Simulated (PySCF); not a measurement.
Geometry relaxation of C$_{7}$H$_{3}$CuF$_{6}$O$_{2}$ (part 2 of 2)

Continued. System: C$_{7}$H$_{3}$CuF$_{6}$O$_{2}$ (Cu(hfac)(C2H2)). Method: PBE0-D3(BJ)/def2-SVP geometry optimisation, gas phase (PySCF 2.14.0). It belongs to a series of runs on one base structure; here: donor: vtms to C2H2.

Geometry of the input (Å):
```
Cu -0.9096  -1.6781  0.1597
O  0.8735  -1.3294  -0.2578
C  1.2601  -0.1505  -0.3254
C  2.9247  0.0170  -0.6219
F  3.3998  -1.1741  -0.9127
F  3.4693  0.5712  0.4175
F  3.0600  0.8100  -1.6629
C  0.6923  1.0773  -0.1194
C  -0.7182  1.1555  0.2573
C  -1.2545  2.5704  0.4017
F  -2.5644  2.5959  0.7133
F  -1.0758  3.2957  -0.7328
F  -0.6694  3.2646  1.3074
O  -1.6008  0.2328  0.3698
H  1.1903  1.9471  -0.1911
C  -2.4597  -2.8325  0.4451
C  -1.4384  -3.4870  0.1681
H  -3.4769  -2.5627  0.6676
H  -0.7650  -4.3299  0.0011
```

## Trajectory as extended XYZ, continued
```
19
Properties=species:S:1:pos:R:3:forces:R:3 step=19 energy=-72282.17288
Cu   -0.5349   -1.7711    0.4416    0.0308   0.0088  -0.0290
O     1.1327   -1.0250   -0.2652    0.0127  -0.0124   0.0178
C     1.2703    0.1915   -0.5159   -0.0344   0.0175   0.0076
C     2.6728    0.6047   -0.9983   -0.0050   0.0026  -0.0151
F     3.3503   -0.4348   -1.4562   -0.0107  -0.0076  -0.0125
F     3.3563    1.1382    0.0164    0.0048  -0.0121   0.0156
F     2.6040    1.5203   -1.9659    0.0004   0.0066   0.0176
C     0.3311    1.2233   -0.3713   -0.0370   0.0818  -0.0250
C    -0.9519    1.0161    0.1497   -0.0176  -0.0869  -0.0001
C    -1.8605    2.2407    0.3545    0.0360   0.0702   0.0305
F    -3.1218    1.9443    0.0761    0.0094  -0.0263  -0.0354
F    -1.4986    3.2739   -0.4064    0.0297  -0.0049  -0.0108
F    -1.7991    2.6340    1.6283    0.0032  -0.0222  -0.0163
O    -1.4721   -0.0609    0.5219   -0.0021  -0.0169   0.0386
H     0.6168    2.2310   -0.6660    0.0007   0.0125  -0.0045
C    -1.5657   -3.3402    1.0311   -0.0194  -0.0539  -0.0079
C    -0.4372   -3.7217    0.6708    0.0029   0.0304   0.0279
H    -2.5847   -3.3424    1.3958    0.0023   0.0209   0.0043
H     0.4296   -4.3285    0.4439   -0.0068  -0.0083  -0.0035
19
Properties=species:S:1:pos:R:3:forces:R:3 step=22 energy=-72282.18524
Cu   -0.5282   -1.7602    0.4547   -0.0682  -0.0238   0.0315
O     1.1268   -1.0300   -0.2843   -0.0597   0.0220   0.0536
C     1.2748    0.1900   -0.5181    0.0911  -0.0479   0.0039
C     2.6883    0.5638   -0.9937   -0.0005   0.0631   0.0436
F     3.2412   -0.4313   -1.6677    0.0196  -0.0111  -0.0199
F     3.4550    0.8276    0.0683   -0.0246  -0.0184  -0.0451
F     2.6831    1.6460   -1.7720    0.0186   0.0367  -0.0009
C     0.3537    1.2340   -0.3567    0.0068  -0.0672  -0.0970
C    -0.9338    1.0274    0.1510   -0.0191   0.0984   0.0638
C    -1.8550    2.2525    0.2924    0.0639  -0.0735  -0.1378
F    -3.0591    1.9670   -0.1893   -0.0322   0.0460   0.0270
F    -1.3867    3.3159   -0.3627   -0.0218  -0.0036   0.0237
F    -1.9821    2.5865    1.5735   -0.0254  -0.0162   0.0686
O    -1.4570   -0.0405    0.5413    0.0001  -0.0401  -0.0005
H     0.6446    2.2371   -0.6587    0.0075   0.0057   0.0123
C    -1.5987   -3.2986    1.0943    0.0373   0.0846  -0.0199
C    -0.4798   -3.7051    0.7337    0.0107  -0.0472  -0.0135
H    -2.6114   -3.2408    1.4702   -0.0042  -0.0113   0.0007
H     0.3615   -4.3479    0.5085    0.0002   0.0040   0.0058
19
Properties=species:S:1:pos:R:3:forces:R:3 step=25 energy=-72282.20251
Cu   -0.5260   -1.7533    0.4627   -0.0102  -0.0195   0.0195
O     1.1400   -1.0296   -0.2606    0.0167  -0.0418   0.0340
C     1.2931    0.1853   -0.5160   -0.0223   0.0136  -0.0506
C     2.7139    0.5432   -0.9818   -0.0013   0.0184   0.0341
F     3.1434   -0.3281   -1.8851   -0.0142   0.0156   0.0093
F     3.5415    0.5037    0.0633    0.0124  -0.0129  -0.0201
F     2.7855    1.7635   -1.5134   -0.0073  -0.0219   0.0121
C     0.3619    1.2251   -0.3963   -0.0377   0.0408   0.0022
C    -0.9296    1.0283    0.1105    0.0453  -0.0630   0.0021
C    -1.8523    2.2475    0.2431   -0.0864   0.0592   0.0234
F    -2.9760    2.0554   -0.4433    0.0639  -0.0371   0.0042
F    -1.2896    3.3709   -0.1997    0.0176   0.0076   0.0043
F    -2.1758    2.4239    1.5224    0.0115   0.0210  -0.0042
O    -1.4584   -0.0356    0.5071    0.0120   0.0135  -0.0457
H     0.6597    2.2286   -0.6895   -0.0018  -0.0069   0.0037
C    -1.6332   -3.2424    1.1289    0.0190   0.0746   0.0086
C    -0.5166   -3.6928    0.8165   -0.0230  -0.0321  -0.0392
H    -2.6506   -3.1278    1.4789   -0.0061  -0.0399  -0.0039
H     0.3065   -4.3722    0.6369    0.0119   0.0107   0.0063
19
Properties=species:S:1:pos:R:3:forces:R:3 step=28 energy=-72282.20502
Cu   -0.5461   -1.7502    0.4521   -0.0029   0.0148   0.0031
O     1.1361   -1.0278   -0.2293    0.0013   0.0168  -0.0055
C     1.2967    0.1869   -0.4858    0.0021  -0.0085   0.0046
C     2.7157    0.5254   -0.9694   -0.0160  -0.0072  -0.0182
F     3.0813   -0.3052   -1.9388    0.0079  -0.0043  -0.0038
F     3.5779    0.3937    0.0375    0.0011  -0.0010   0.0065
F     2.8120    1.7708   -1.4325    0.0124   0.0131  -0.0003
C     0.3758    1.2358   -0.3606    0.0264  -0.0202   0.0180
C    -0.9229    1.0411    0.1261   -0.0236   0.0344  -0.0070
C    -1.8422    2.2675    0.2561    0.0489  -0.0294   0.0085
F    -2.9283    2.0956   -0.4904   -0.0414   0.0152  -0.0100
F    -1.2498    3.3974   -0.1295   -0.0031   0.0033  -0.0032
F    -2.2263    2.4169    1.5210   -0.0009  -0.0176   0.0036
O    -1.4692   -0.0266    0.4845   -0.0016  -0.0054   0.0147
H     0.6868    2.2403   -0.6350   -0.0006   0.0017  -0.0017
C    -1.6546   -3.2490    1.0777   -0.0029  -0.0049   0.0176
C    -0.5314   -3.6927    0.7777   -0.0055   0.0004  -0.0142
H    -2.6801   -3.1692    1.4141   -0.0035  -0.0052  -0.0093
H     0.3059   -4.3572    0.6092    0.0020   0.0039  -0.0036
19
Properties=species:S:1:pos:R:3:forces:R:3 step=31 energy=-72282.20523
Cu   -0.5599   -1.7473    0.4334   -0.0016   0.0038  -0.0004
O     1.1289   -1.0259   -0.2368    0.0021  -0.0088  -0.0087
C     1.2981    0.1907   -0.4769   -0.0026   0.0029   0.0079
C     2.7151    0.5213   -0.9731    0.0013  -0.0005   0.0054
F     3.0415   -0.2713   -1.9883   -0.0011   0.0085  -0.0033
F     3.5928    0.3213    0.0092    0.0008   0.0011  -0.0093
F     2.8340    1.7847   -1.3796   -0.0011  -0.0070   0.0020
C     0.3857    1.2437   -0.3285   -0.0157   0.0122  -0.0098
C    -0.9194    1.0479    0.1424    0.0114  -0.0156  -0.0011
C    -1.8346    2.2731    0.2894   -0.0240   0.0218  -0.0046
F    -2.9096    2.1357   -0.4829    0.0182  -0.0130   0.0067
F    -1.2296    3.4116   -0.0469    0.0057   0.0007   0.0073
F    -2.2430    2.3802    1.5508   -0.0013   0.0033   0.0074
O    -1.4747   -0.0226    0.4788    0.0015  -0.0016   0.0000
H     0.7030    2.2510   -0.5855    0.0002  -0.0001   0.0028
C    -1.6651   -3.2612    1.0350    0.0044  -0.0201  -0.0025
C    -0.5392   -3.6925    0.7267    0.0024   0.0054   0.0065
H    -2.6933   -3.2031    1.3678    0.0019   0.0110  -0.0018
H     0.3065   -4.3439    0.5497   -0.0025  -0.0041  -0.0045
19
Properties=species:S:1:pos:R:3:forces:R:3 step=34 energy=-72282.20594
Cu   -0.5476   -1.7551    0.4195    0.0093  -0.0174  -0.0046
O     1.1320   -1.0209   -0.2643   -0.0069  -0.0009   0.0065
C     1.2952    0.2002   -0.4849    0.0015   0.0129  -0.0001
C     2.7064    0.5442   -0.9894    0.0036   0.0062   0.0147
F     3.0204   -0.2211   -2.0286   -0.0028  -0.0048  -0.0184
F     3.5965    0.3199   -0.0237   -0.0053  -0.0045  -0.0074
F     2.8205    1.8175   -1.3651   -0.0011   0.0049   0.0025
C     0.3806    1.2483   -0.3131    0.0028  -0.0072  -0.0112
C    -0.9203    1.0412    0.1632   -0.0057  -0.0066   0.0125
C    -1.8415    2.2609    0.3236   -0.0126  -0.0144   0.0140
F    -2.9135    2.1239   -0.4526    0.0024   0.0044   0.0034
F    -1.2416    3.4056    0.0006    0.0018   0.0076   0.0012
F    -2.2533    2.3531    1.5853    0.0031  -0.0025  -0.0119
O    -1.4686   -0.0353    0.4921    0.0007   0.0128  -0.0010
H     0.6924    2.2601   -0.5585    0.0019   0.0007   0.0032
C    -1.6458   -3.2776    1.0196   -0.0028   0.0214  -0.0073
C    -0.5229   -3.7044    0.6960    0.0089  -0.0033   0.0031
H    -2.6707   -3.2106    1.3604    0.0011  -0.0082   0.0039
H     0.3192   -4.3565    0.5046    0.0000  -0.0010  -0.0031
```

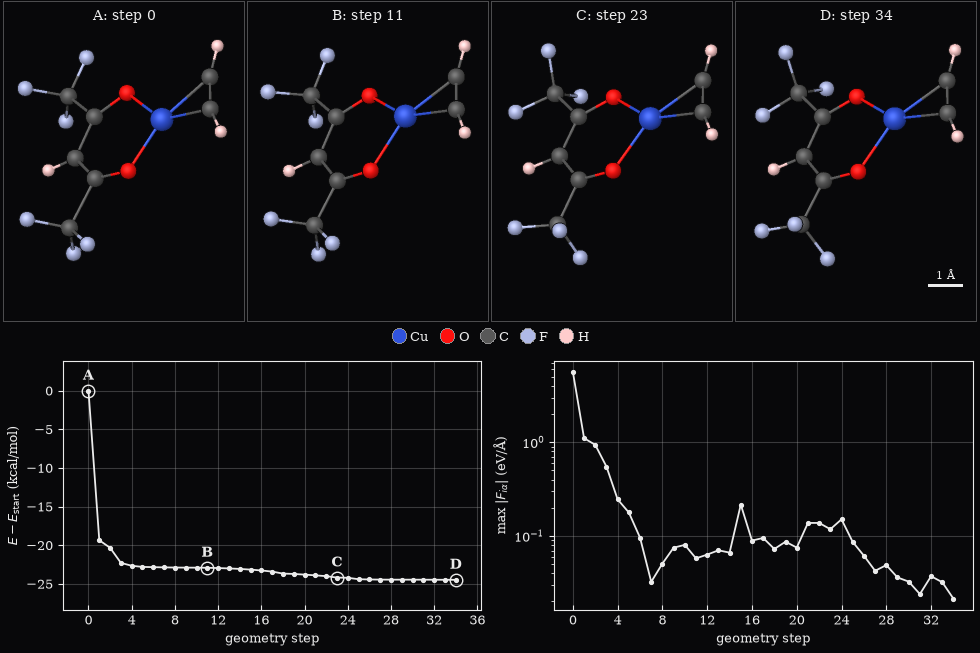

Fig. 1: Frames of the relaxation (ball-and-stick view, seen at a tilt) above the curves, on which the letters mark them (steps are counted from 0).

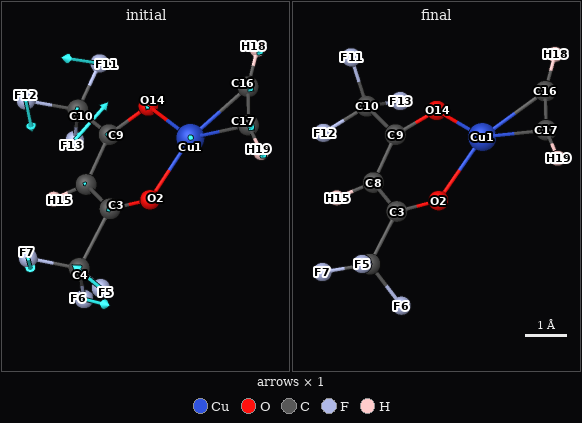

Fig. 2: Before (left) and after (right) the relaxation, at one scale (ball-and-stick view, seen at a tilt). The teal arrows give the displacements, at true length. The largest moves after the best rigid fit, 1.30 Å, are those of F11 and F13. Largest moves by element: F 1.30 Å, H 0.26 Å, C 0.25 Å, Cu 0.13 Å, O 0.13 Å. Among the contacts that change: C3–C4 1.699 → 1.538 Å, Cu1–O2 1.864 → 1.957 Å, Cu1–O14 2.043 → 1.952 Å, Cu1–C17 1.885 → 1.969 Å. Among the angles that change: O14–Cu1–C16 105.6° → 114.0°, C4–C3–C8 110.1° → 118.2°, O14–Cu1–C17 143.4° → 150.8°. After 34 geometry steps the energy has fallen by 24.5 kcal/mol. Largest force component: 5.6 eV/Å at the start, 0.021 eV/Å at the end. (Atoms are counted from 1 in the order of the input.)

## Results in brief

| quantity | value |
| --- | --- |
| outcome | converged |
| total energy | −2656.322096 hartree |
| dipole moment | 3.84 D |
| point group | C1 |
| wall time | 14 min (CPU time 32 min) |
| peak memory | 2.2 GiB |

Hardware: 2 threads of Intel Xeon 6975P-C. The host was shared with other jobs.
